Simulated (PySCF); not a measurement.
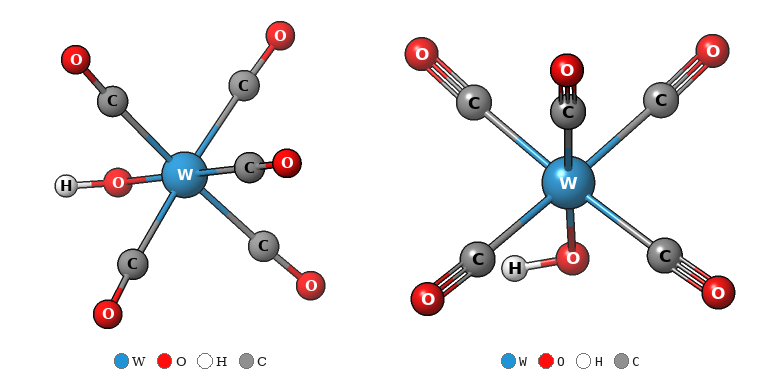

The same structure drawn twice, from different directions.

The species has charge −1 and is a spin singlet. The computed structure is the end point of a PBE0-D3(BJ)/def2-SVP optimisation. No frequency run is at hand to confirm it as a minimum.

Identify the structure.

It has 13 atoms: 5 carbon, 1 hydrogen, 6 oxygen and 1 tungsten (C5HO6W(-)). As SMILES it reads `[O+]#[C-]->[W-]([OH])(<-[C-]#[O+])(<-[C-]#[O+])(<-[C-]#[O+])<-[C-]#[O+]`. Coordination: 1 W octahedral; 1 O bent; 5 C linear.

Timing: the PBE0-D3(BJ)/def2-SVP geometry optimisation behind this (13 atoms in its input) took 3.3 min of wall time on one thread of Intel Xeon 6975P-C, with a peak memory of 0.87 GiB. The host was shared with other jobs.
